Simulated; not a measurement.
**HfAl3N: a trial structure relaxed**

The task: take a trial cell of HfAl3N to zero force and stress.

Computed with an electronic-structure code (DFT PBE, scalar-relativistic, plane waves, PAW, unless a step's input says otherwise).

## Step 1: The system as given

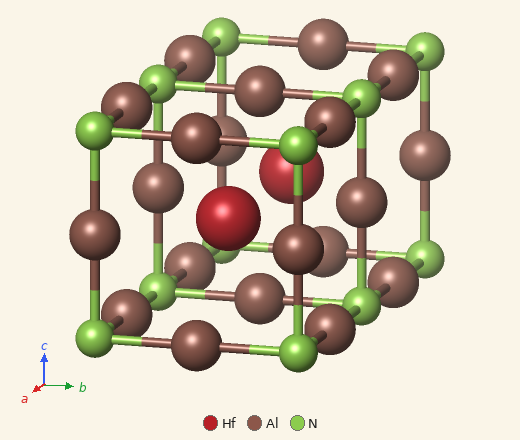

The starting structure, seen slightly off an axis (hafnium red, aluminium brown, nitrogen green). 2×1×1 cells are drawn. Atoms on the faces are drawn again on the opposite ones.

As a file:

```
CELL_PARAMETERS angstrom
4.42189 0.00000 0.00000
0.00000 4.42189 0.00000
0.00000 0.00000 4.42189
ATOMIC_POSITIONS crystal
Hf 0.50000 0.50000 0.50000
Al 0.50000 0.00000 0.00000
Al 0.00000 0.50000 0.00000
Al 0.00000 0.00000 0.50000
N 0.00000 0.00000 0.00000
```

Recipe of the guess: random cell by space group and Wyckoff sites (Pm-3m, No. 221). Its size is a rough estimate.

## Step 2: The guess as it stands, on a coarse mesh

The input, input.yaml:

```yaml
crystal:
  lattice:
    - [4.42189491, 0.0, 0.0]
    - [0.0, 4.42189491, 0.0]
    - [0.0, 0.0, 4.42189491]
  atoms:
    - { symbol: Hf, position: [0.5, 0.5, 0.5] }
    - { symbol: Al, position: [0.5, 0.0, 0.0] }
    - { symbol: Al, position: [0.0, 0.5, 0.0] }
    - { symbol: Al, position: [0.0, 0.0, 0.5] }
    - { symbol: "N", position: [0.0, 0.0, 0.0] }
basis:
  ecutwfc: 420
kpoints:
  mp_grid: { grid: [4, 4, 4] }
hamiltonian:
  xc: pbe
scf:
  occupations: { method: gaussian, width: 0.1 }
  lower_state_search: "off"
output:
  forces: true
  stress: true
  eigenvalues: true
```

Launch:

```
dft run input.yaml --threads 1 --pin off --max-ram 2560MiB --backend cpu --events-out ev --progress --plain --runs-dir out
```

Standard output, shortened:

```text
[...]
SCF converged after 8 iterations
Free energy (F): -17717.091767 eV
[...]
E sigma→0 (E₀):  -17717.081023 eV
Entropy (-TS):   -0.021488 eV (-4.298 meV/atom)
Fermi energy:    9.969330 eV
[...]
--- Forces (eV/Å), atoms counted from 1 ---
  atom   1  Hf     0.00000000     0.00000000     0.00000000
  atom   2  Al    -0.00000000    -0.00000000     0.00000000
  atom   3  Al    -0.00000000     0.00000000     0.00000000
  atom   4  Al    -0.00000000     0.00000000     0.00000000
  atom   5  N     -0.00000000    -0.00000000     0.00000000
[...]
--- Stress (GPa, compression-positive) ---
      -13.743497       0.000000       0.000000
        0.000000     -13.743497      -0.000000
        0.000000      -0.000000     -13.743497
  P = ⅓ Tr σ = -13.7435 GPa (-137.435 kbar)
--- Band table (eV; the first three rows and the last of 10) ---
  k-point 0: bands = ["-52.2008", "-20.8256", "-20.8256", "-20.8256", "-4.8707", "-2.2043", "-2.2043", "-2.2043", "-2.1983", "-2.1983", "-2.1983", "-2.1824", "3.3298", "5.1749", "5.1749", "5.1749", "7.2042", "7.2042", "11.0230", "11.0230", "11.0230", "11.9801", "11.9801", "11.9801", "13.7515"]
[...]
```

Wall time 3.1 s (1 thread of Intel Xeon at 2.70GHz, shared host); peak memory 0.35 GiB.

From the probe: pressure -13.7 GPa, largest force 0.00 eV/Å, gap on this mesh none (metal). A cheap, loose relaxation comes first.

## Step 3: Rough relaxation on the coarse mesh

Edit input.yaml of step 2 so:

```diff
@@ -24 +24,6 @@
   eigenvalues: true
+relax:
+  adjacent_minimum: "off"
+  f_tol: 0.04
+  max_steps: 70
+  cell: { stress_tol: 0.4 }
```

Launch:

```
dft run input.yaml --threads 1 --pin off --max-ram 2560MiB --backend cpu --events-out ev --progress --plain --runs-dir out
```

Standard output:

```text
Warning: RAYON_NUM_THREADS=1 ignored (pool sized by the plan → 1); use --threads N
Engine: dft, x86_64-unknown-linux-gnu
Pseudopotentials: kind: paw
Pseudopotential: Hf, paw, valence charge 26, recommended cutoff 420 eV (normal), Hf.paw
Pseudopotential: Al, paw, valence charge 3, recommended cutoff 420 eV (normal), Al.paw
Pseudopotential: N, paw, valence charge 5, recommended cutoff 420 eV (normal), N.paw
Functional definition: PBE
  parameter kappa = 0.804
  parameter beta = 0.06672455060314922
  exchange = pbe_x(kappa = kappa, mu = beta*pi^2/3)
  correlation = pbe_c(beta = beta)
Crystal: 5 atoms, lattice volume = 86.462 Å³
Basis set: ecut = 420 eV, 1743 PW (Γ), exchange–correlation on 60×60×60 points (8 copies of the dense FFT grid, shifted against one another)
Bands: 25, of which v1, the nominal top of the filled ones, is band 20 counted from 1 (19 counted from 0)
Symmetry: 48 space group operations
Space group: Pm-3m (ITA 221), of the structure as read, at distance tolerance 4.4e-5 Å
k-points: 10 of 64
Non-local potential: Hf, projectors of the file, l = 0: 3, l = 1: 2, l = 2: 2, l = 3: 3
Non-local potential: Al, projectors of the file, l = 0: 2, l = 1: 2, l = 2: 1
Non-local potential: N, projectors of the file, l = 0: 2, l = 1: 2, l = 2: 1
PAW form: soft (Blöchl's): semilocal exchange-correlation on the pseudo side does not see the compensation charge
PAW one-centre angular grid: Hf, 590 points (default); XC on 64 Gauss nodes
PAW one-centre angular grid: Al, 110 points (default); XC on 64 Gauss nodes
PAW one-centre angular grid: N, 110 points (default); XC on 64 Gauss nodes
Initial density: superposition of atomic densities (neutral atoms: chi_scale 0, normalization atom), corrected by the library's trained network
Initial wavefunctions: pseudopotential atomic-orbital guess
Functional: x = pbe(κ = 0.804, μ = 0.2195149727645171), c = pbe(β = 0.06672455060314922)
SCF iter   1: F=—  HF=-17717.133136 eV  |F-HF|=—  |Δ(HF+E_count)|=         —  Δρ=1.01e-2  dr2=2.59e-1  ethr=1.77e-3  ⟨swp⟩=5.6  Hψ=1012  notcnv=0
preconditioner: auto → Resta (q_TF=auto, 2.399 Å⁻¹)  ε∞=6.4  [insulator: Δε(μ)=0.200 eV  Ē_g=9.694 eV  σ=0.100 eV  W_gap=0.83  n_scr=18 (ndim 8)  ℏωp=22.6 eV  f_vac=0.000  D(μ)=2.51/eV (n_scr^D=18)  ε∞_Penn≈6.4]
SCF iter   2: F=—  HF=-17717.099745 eV  |F-HF|=—  |Δ(HF+E_count)|=   3.34e-2  Δρ=3.78e-3  dr2=4.68e-2  ethr=6.47e-4  ⟨swp⟩=1.1  Hψ=331  notcnv=0
SCF iter   3: F=—  HF=-17717.091983 eV  |F-HF|=—  |Δ(HF+E_count)|=   7.76e-3  Δρ=1.04e-3  dr2=8.62e-4  ethr=1.17e-4  ⟨swp⟩=2.0  Hψ=304  notcnv=0  defer=1
SCF iter   4: F=—  HF=-17717.091757 eV  |F-HF|=—  |Δ(HF+E_count)|=   2.26e-4  Δρ=4.83e-4  dr2=1.91e-4  ethr=2.16e-6  ⟨swp⟩=2.0  Hψ=444  notcnv=0  defer=1
SCF iter   5: F=—  HF=-17717.091609 eV  |F-HF|=—  |Δ(HF+E_count)|=   1.48e-4  Δρ=1.78e-4  dr2=4.17e-5  ethr=4.77e-7  ⟨swp⟩=2.1  Hψ=445  notcnv=0  defer=1
SCF iter   6: F=—  HF=-17717.091770 eV  |F-HF|=—  |Δ(HF+E_count)|=   1.61e-4  Δρ=1.34e-4  dr2=2.26e-5  ethr=1.04e-7  ⟨swp⟩=2.0  Hψ=408  notcnv=0  defer=1
SCF iter   7: F=—  HF=-17717.091767 eV  |F-HF|=—  |Δ(HF+E_count)|=   2.81e-6  Δρ=3.77e-5  dr2=1.71e-6  ethr=5.65e-8  ⟨swp⟩=1.8  Hψ=265  notcnv=0  defer=1
SCF iter   8: F=-17717.091767 eV  HF=-17717.091767 eV  |F-HF|=6.37e-8  |Δ(HF+E_count)|=   4.00e-7  Δρ=7.49e-6  dr2=5.99e-8  ethr=2.50e-10  ⟨swp⟩=3.9  Hψ=1045  notcnv=0
SCF 1 converged in 8 iterations: F = -17717.091767 eV  dr2 = 5.99e-8
relax step   1: F+E_penalty+E_count = -17717.09176672 eV  Δ(F+E_penalty+E_count) = +0.000e0 eV  max|allowed force component| = 1.679e-29 eV/Å  Δτ_max = 0.0000 Å  P = -13.743 GPa  Ω = 86.462 Å³  (8 SCF iters, dr2 threshold 1.00e-7 eV, accepted)
Crystal: 5 atoms, lattice volume = 74.423 Å³
Basis set: ecut = 420 eV, 1419 PW (Γ), exchange–correlation on 60×60×60 points (8 copies of the dense FFT grid, shifted against one another)
Initial density: handed on by an earlier stage of this run
Initial wavefunctions: those handed on with the density
iter 1 solved again at ethr=6.12e-4 eV; its pass at ethr=3.10e-3 eV (dr2=2.45e-1 eV) is discarded
SCF iter   1: F=—  HF=-17717.825732 eV  |F-HF|=—  |Δ(HF+E_count)|=         —  Δρ=1.16e-2  dr2=2.43e-1  ethr=6.12e-4  ⟨swp⟩=1.0  Hψ=1394  notcnv=0
preconditioner: auto → Resta (q_TF=auto, 2.460 Å⁻¹)  ε∞=6.8  [insulator: Δε(μ)=0.132 eV  Ē_g=10.081 eV  σ=0.100 eV  W_gap=0.60  n_scr=18 (ndim 8)  ℏωp=24.3 eV  f_vac=0.000  D(μ)=3.91/eV (n_scr^D=32)  ε∞_Penn≈6.8]
SCF iter   2: F=—  HF=-17717.763717 eV  |F-HF|=—  |Δ(HF+E_count)|=   6.20e-2  Δρ=4.90e-3  dr2=4.02e-2  ethr=6.07e-4  ⟨swp⟩=2.1  Hψ=341  notcnv=0
SCF iter   3: F=—  HF=-17717.749951 eV  |F-HF|=—  |Δ(HF+E_count)|=   1.38e-2  Δρ=1.42e-3  dr2=2.51e-3  ethr=1.00e-4  ⟨swp⟩=2.0  Hψ=394  notcnv=0
SCF iter   4: F=—  HF=-17717.747660 eV  |F-HF|=—  |Δ(HF+E_count)|=   2.29e-3  Δρ=9.12e-4  dr2=7.47e-4  ethr=6.28e-6  ⟨swp⟩=2.0  Hψ=447  notcnv=0
SCF iter   5: F=—  HF=-17717.747341 eV  |F-HF|=—  |Δ(HF+E_count)|=   3.19e-4  Δρ=3.24e-4  dr2=9.86e-5  ethr=1.87e-6  ⟨swp⟩=2.1  Hψ=345  notcnv=0
SCF iter   6: F=—  HF=-17717.747881 eV  |F-HF|=—  |Δ(HF+E_count)|=   5.39e-4  Δρ=9.07e-5  dr2=6.83e-6  ethr=2.46e-7  ⟨swp⟩=2.0  Hψ=391  notcnv=0
SCF iter   7: F=—  HF=-17717.747880 eV  |F-HF|=—  |Δ(HF+E_count)|=   4.87e-7  Δρ=2.34e-5  dr2=4.81e-7  ethr=1.25e-9  ⟨swp⟩=3.9  Hψ=1087  notcnv=0
SCF iter   8: F=-17717.747880 eV  HF=-17717.747880 eV  |F-HF|=2.70e-8  |Δ(HF+E_count)|=   2.49e-7  Δρ=6.04e-6  dr2=4.31e-8  ethr=1.20e-9  ⟨swp⟩=4.0  Hψ=778  notcnv=0
SCF 2 converged in 8 iterations: F = -17717.747880 eV  dr2 = 4.31e-8
relax step   2: F+E_penalty+E_count = -17717.74787990 eV  Δ(F+E_penalty+E_count) = -6.561e-1 eV  max|allowed force component| = 1.373e-29 eV/Å  Δτ_max = 0.0000 Å  P = -2.031 GPa  Ω = 74.423 Å³  energy of the carried Pulay correction = +1.019e-2 eV  (8 SCF iters, dr2 threshold 5.00e-7 eV, accepted)
Crystal: 5 atoms, lattice volume = 72.671 Å³
Basis set: ecut = 420 eV, 1365 PW (Γ), exchange–correlation on 60×60×60 points (8 copies of the dense FFT grid, shifted against one another)
iter 1 solved again at ethr=1.20e-5 eV; its pass at ethr=3.10e-3 eV (dr2=4.81e-3 eV) is discarded
SCF iter   1: F=—  HF=-17717.757829 eV  |F-HF|=—  |Δ(HF+E_count)|=         —  Δρ=1.80e-3  dr2=5.12e-3  ethr=1.20e-5  ⟨swp⟩=2.1  Hψ=1239  notcnv=0
preconditioner: auto → Resta (q_TF=auto, 2.470 Å⁻¹)  ε∞=7.0  [insulator: Δε(μ)=0.145 eV  Ē_g=10.090 eV  σ=0.100 eV  W_gap=0.64  n_scr=18 (ndim 8)  ℏωp=24.6 eV  f_vac=0.000  D(μ)=3.73/eV (n_scr^D=32)  ε∞_Penn≈7.0]
SCF iter   2: F=—  HF=-17717.756449 eV  |F-HF|=—  |Δ(HF+E_count)|=   1.38e-3  Δρ=7.75e-4  dr2=1.02e-3  ethr=1.20e-5  ⟨swp⟩=2.1  Hψ=295  notcnv=0
SCF iter   3: F=—  HF=-17717.756087 eV  |F-HF|=—  |Δ(HF+E_count)|=   3.62e-4  Δρ=2.58e-4  dr2=5.19e-5  ethr=2.55e-6  ⟨swp⟩=2.0  Hψ=397  notcnv=0
SCF iter   4: F=—  HF=-17717.756600 eV  |F-HF|=—  |Δ(HF+E_count)|=   5.12e-4  Δρ=1.39e-4  dr2=1.65e-5  ethr=1.30e-7  ⟨swp⟩=2.0  Hψ=446  notcnv=0
SCF iter   5: F=—  HF=-17717.756594 eV  |F-HF|=—  |Δ(HF+E_count)|=   5.45e-6  Δρ=7.68e-5  dr2=5.93e-6  ethr=4.12e-8  ⟨swp⟩=2.0  Hψ=407  notcnv=0
SCF iter   6: F=-17717.756593 eV  HF=-17717.756593 eV  |F-HF|=4.11e-8  |Δ(HF+E_count)|=   1.55e-6  Δρ=1.12e-5  dr2=8.66e-8  ethr=1.25e-9  ⟨swp⟩=3.0  Hψ=984  notcnv=0
SCF 3 converged in 6 iterations: F = -17717.756593 eV  dr2 = 8.66e-8
relax step   3: F+E_penalty+E_count = -17717.75659258 eV  Δ(F+E_penalty+E_count) = -8.713e-3 eV  max|allowed force component| = 1.348e-29 eV/Å  Δτ_max = 0.0000 Å  P = +0.790 GPa  Ω = 72.671 Å³  energy of the carried Pulay correction = +1.180e-2 eV  (6 SCF iters, dr2 threshold 5.00e-7 eV, accepted)
Crystal: 5 atoms, lattice volume = 73.154 Å³
iter 1 solved again at ethr=1.06e-6 eV; its pass at ethr=3.10e-3 eV (dr2=4.23e-4 eV) is discarded
SCF iter   1: F=—  HF=-17717.756887 eV  |F-HF|=—  |Δ(HF+E_count)|=         —  Δρ=5.09e-4  dr2=4.06e-4  ethr=1.06e-6  ⟨swp⟩=2.4  Hψ=1292  notcnv=0
preconditioner: auto → Resta (q_TF=auto, 2.467 Å⁻¹)  ε∞=7.0  [insulator: Δε(μ)=0.154 eV  Ē_g=10.064 eV  σ=0.100 eV  W_gap=0.66  n_scr=18 (ndim 8)  ℏωp=24.6 eV  f_vac=0.000  D(μ)=3.61/eV (n_scr^D=26)  ε∞_Penn≈7.0]
SCF iter   2: F=—  HF=-17717.757329 eV  |F-HF|=—  |Δ(HF+E_count)|=   4.42e-4  Δρ=2.11e-4  dr2=7.83e-5  ethr=1.02e-6  ⟨swp⟩=2.1  Hψ=300  notcnv=0
SCF iter   3: F=—  HF=-17717.757301 eV  |F-HF|=—  |Δ(HF+E_count)|=   2.82e-5  Δρ=8.96e-5  dr2=6.22e-6  ethr=1.96e-7  ⟨swp⟩=2.0  Hψ=397  notcnv=0
SCF iter   4: F=—  HF=-17717.757296 eV  |F-HF|=—  |Δ(HF+E_count)|=   4.42e-6  Δρ=3.84e-5  dr2=1.27e-6  ethr=1.55e-8  ⟨swp⟩=2.0  Hψ=446  notcnv=0
SCF iter   5: F=—  HF=-17717.757296 eV  |F-HF|=—  |Δ(HF+E_count)|=   3.65e-7  Δρ=2.46e-5  dr2=5.81e-7  ethr=1.25e-9  ⟨swp⟩=5.3  Hψ=1038  notcnv=0
SCF iter   6: F=-17717.757296 eV  HF=-17717.757296 eV  |F-HF|=1.09e-8  |Δ(HF+E_count)|=   1.62e-7  Δρ=3.56e-6  dr2=1.05e-8  ethr=1.25e-9  ⟨swp⟩=4.0  Hψ=792  notcnv=0
SCF 4 converged in 6 iterations: F = -17717.757296 eV  dr2 = 1.05e-8
relax step   4: F+E_penalty+E_count = -17717.75729585 eV  Δ(F+E_penalty+E_count) = -7.033e-4 eV  max|allowed force component| = 6.774e-30 eV/Å  Δτ_max = 0.0000 Å  P = -0.022 GPa  Ω = 73.154 Å³  energy of the carried Pulay correction = +1.135e-2 eV  (6 SCF iters, dr2 threshold 5.00e-7 eV, accepted)
Initial wavefunctions: pseudopotential atomic-orbital guess (no wavefunctions were taken with the density)
iter 1 solved again at ethr=1.51e-8 eV; its pass at ethr=3.10e-3 eV (dr2=6.05e-6 eV) is discarded
SCF iter   1: F=—  HF=-17717.751321 eV  |F-HF|=—  |Δ(HF+E_count)|=         —  Δρ=2.76e-4  dr2=7.80e-6  ethr=1.51e-8  ⟨swp⟩=3.1  Hψ=1770  notcnv=0
preconditioner: auto → Resta (q_TF=auto, 2.467 Å⁻¹)  ε∞=7.0  [insulator: Δε(μ)=0.153 eV  Ē_g=10.066 eV  σ=0.100 eV  W_gap=0.66  n_scr=18 (ndim 8)  ℏωp=24.6 eV  f_vac=0.000  D(μ)=3.63/eV (n_scr^D=26)  ε∞_Penn≈7.0]
SCF iter   2: F=—  HF=-17717.751895 eV  |F-HF|=—  |Δ(HF+E_count)|=   5.74e-4  Δρ=1.51e-4  dr2=5.14e-6  ethr=1.51e-8  ⟨swp⟩=2.1  Hψ=454  notcnv=0
SCF iter   3: F=—  HF=-17717.751900 eV  |F-HF|=—  |Δ(HF+E_count)|=   5.11e-6  Δρ=8.10e-5  dr2=6.06e-7  ethr=1.28e-8  ⟨swp⟩=2.0  Hψ=399  notcnv=0
SCF iter   4: F=—  HF=-17717.751905 eV  |F-HF|=—  |Δ(HF+E_count)|=   5.05e-6  Δρ=3.48e-5  dr2=1.13e-7  ethr=1.51e-9  ⟨swp⟩=2.0  Hψ=386  notcnv=0
SCF iter   5: F=—  HF=-17717.751905 eV  |F-HF|=—  |Δ(HF+E_count)|=   3.65e-7  Δρ=8.95e-6  dr2=1.02e-8  ethr=2.82e-10  ⟨swp⟩=2.1  Hψ=423  notcnv=0
SCF iter   6: F=-17717.751905 eV  HF=-17717.751905 eV  |F-HF|=8.40e-10  |Δ(HF+E_count)|=   2.53e-8  Δρ=1.64e-6  dr2=3.00e-10  ethr=8.00e-12  ⟨swp⟩=4.0  Hψ=844  notcnv=0
SCF 5 converged in 6 iterations: F = -17717.751905 eV  dr2 = 3.00e-10
relax step   5: F+E_penalty+E_count = -17717.75190521 eV  Δ(F+E_penalty+E_count) = +5.391e-3 eV  max|allowed force component| = 2.861e-29 eV/Å  Δτ_max = 0.0000 Å  P = -0.138 GPa  Ω = 73.154 Å³  stress off target by 1.38e-1 GPa  SCF on the basis re-selected at this cell (its energy is not comparable with the rows above)  (6 SCF iters)
basis re-selected at this cell: Δ(F+E_penalty+E_count) = +5.391e-3 eV, ΔP = -0.117 GPa vs the last step (what re-selecting the basis moved, of the pressure what is left beyond the Pulay correction that the steps carried, after the strain that the cell walked since its last selection, with what the two solves' SCF thresholds leave and, on support functions, any second-order correction that the steps lacked; it is no measure of the basis error at this ecutwfc). This SCF's stress stands 1.38e-1 GPa from its target on what of the cell is left free (relax.cell.stress_tol is 4.00e-1 GPa) and its largest allowed force component is 2.86e-29 eV/Å (relax.f_tol is 4.00e-2 eV/Å): within both
SCF converged after 6 iterations
Free energy (F): -17717.751905 eV
Harris-Foulkes:  -17717.751905 eV  (|F-HF|=8.40e-10)
Internal energy: -17717.733748 eV  (E = F + TS)
E sigma→0 (E₀):  -17717.742827 eV
Entropy (-TS):   -0.018157 eV (-3.631 meV/atom)
Fermi energy:    12.234222 eV
--- Per-component energies (eV) ---
  E_band       = -65.690888
  E_kinetic    = 629.250936
  E_local      = -7087.326892  (includes V_loc(G=0)·N_el)
  E_nonlocal   = -1169.199292
  E_hartree    = 3299.705262
  E_xc         = -481.053274
  E_vxc        = -431.954496  (∫ρ·V_xc dr)
  E_paw        = -8455.966680  (= ΣΔE_a)
  E_vpaw       = 1394.128582  (= ΣTr[D̂ρ^β])
  E_aug_tail   = 0.000085  (compensation charges beyond the density's cutoff)
  E_ewald      = -4453.143892
  E_smearing   = -0.018157  (= −TS)
  E_closure    = 0.000000  (closes the sum)
  Σ components = -17717.751905   (vs F -17717.751905, Δ=0.00e0)
--- Forces (eV/Å), atoms counted from 1 ---
  atom   1  Hf    -0.00000000     0.00000000    -0.00000000
  atom   2  Al    -0.00000000     0.00000000     0.00000000
  atom   3  Al     0.00000000     0.00000000    -0.00000000
  atom   4  Al     0.00000000    -0.00000000    -0.00000000
  atom   5  N      0.00000000     0.00000000    -0.00000000
  max |Σ_I F_I| component: 3.58e-29 eV/Å
--- Stress (GPa, compression-positive) ---
       -0.138310      -0.000000      -0.000000
       -0.000000      -0.138310      -0.000000
       -0.000000      -0.000000      -0.138310
  P = ⅓ Tr σ = -0.1383 GPa (-1.383 kbar)
--- Band table (eV; the first three rows and the last of 10) ---
  k-point 0: bands = ["-49.2523", "-17.9568", "-17.9568", "-17.9568", "-3.6924", "0.7367", "0.7367", "0.7367", "0.7409", "0.7409", "0.7409", "0.7603", "5.2666", "6.6335", "6.6335", "6.6335", "9.2049", "9.2049", "13.3309", "13.3309", "13.3309", "14.7035", "14.7035", "14.7035", "17.0945"]
  k-point 1: bands = ["-49.2521", "-17.9716", "-17.9557", "-17.9557", "-3.5628", "0.7352", "0.7377", "0.7377", "0.7396", "0.7422", "0.7422", "0.7597", "4.3429", "6.6762", "6.6762", "7.1456", "9.6443", "10.3545", "12.8517", "12.8517", "13.5441", "13.7902", "13.9734", "13.9734", "14.1576"]
  k-point 2: bands = ["-49.2519", "-17.9863", "-17.9545", "-17.9545", "-3.4230", "0.7342", "0.7383", "0.7383", "0.7384", "0.7440", "0.7440", "0.7592", "3.6470", "6.7190", "6.7190", "7.9551", "10.3982", "10.4180", "12.4972", "12.7351", "12.7351", "13.1433", "13.1433", "13.7974", "14.2826"]
  k-point 9: bands = ["-49.2513", "-17.9788", "-17.9788", "-17.9788", "-3.0675", "0.7364", "0.7364", "0.7364", "0.7450", "0.7450", "0.7450", "0.7606", "5.0465", "5.0465", "5.0465", "9.4700", "9.4700", "9.4700", "11.9723", "12.3137", "12.3137", "12.3137", "15.2303", "15.2303", "16.7496"]
--- Relaxed structure (4 steps of the walk, 4 accepted, 1 SCFs on fresh bases) ---
  F+E_penalty+E_count = -17717.75190521 eV   max|allowed force component| = 2.861e-29 eV/Å   (the final SCF, on the basis selected at the relaxed cell)
  cell:  # Å, volume = 73.1538 Å³
    - [4.182271577763785, 3.6512421862341345e-34, 1.283953296258157e-34]
    - [6.219148778750449e-34, 4.182271577763785, 0.0]
    - [-1.283953296258157e-34, 0.0, 4.182271577763786]
  atoms:
    - { symbol: Hf, position: [0.5, 0.5, 0.5] }
    - { symbol: Al, position: [0.5, -3.448056931115343e-36, -2.5406735281886408e-36] }
    - { symbol: Al, position: [-8.892357348745572e-36, 0.5, -7.259067223412622e-37] }
    - { symbol: Al, position: [-7.259067224290718e-37, 1.8147668058189098e-37, 0.5] }
    - { symbol: N, position: [-5.262823736936933e-36, -2.5406735281860823e-36, -3.448056931115631e-36] }
```

Wall time 15 s (1 thread of Intel Xeon at 2.70GHz, shared host); peak memory 0.37 GiB.

Step by step:

```csv
step,E - E(step 1) (eV/cell),largest force component (eV/Å),pressure (GPa),volume (Å³)
1,0.0000,0.0000,-13.74,86.46
2,-0.6561,0.0000,-2.03,74.42
3,-0.6648,0.0000,0.79,72.67
4,-0.6655,0.0000,-0.02,73.15
5,-0.6601,0.0000,-0.14,73.15
```

Step 1 is the start. Step 5 repeats the geometry before it on a plane-wave basis chosen anew for that cell, so its energy need not be comparable with the rows above.

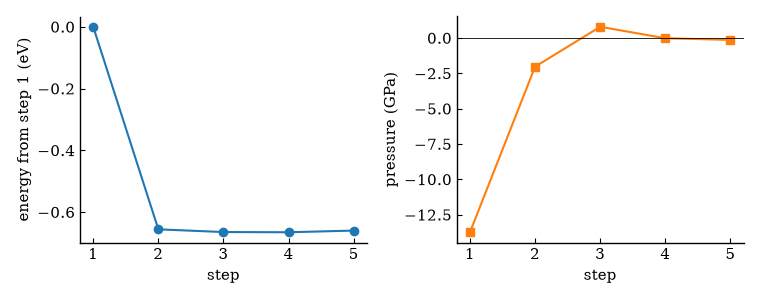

Energy and pressure along the relaxation.

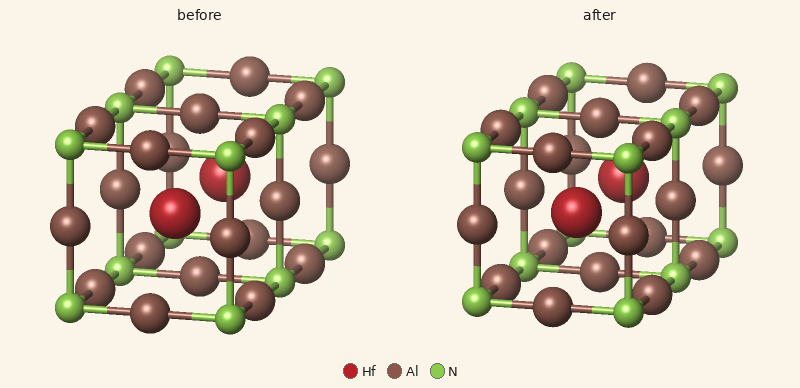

The structure before (left) and after (right) the relaxation, drawn at the same scale.

|  | before | after | change |
| --- | --- | --- | --- |
| a (Å) | 4.422 | 4.182 | -5.4 % |
| b (Å) | 4.422 | 4.182 | -5.4 % |
| c (Å) | 4.422 | 4.182 | -5.4 % |
| volume (Å³/atom) | 17.29 | 14.63 | -15.4 % |
| shortest distance (Å) | 2.211 | 2.091 | -5.4 % |
| space group (0.01 Å) | Pm-3m | Pm-3m | same |

The run keeps the 48 symmetry operations of the start, so it could not have lowered the symmetry.

(Part 1 of 2 ends here.)
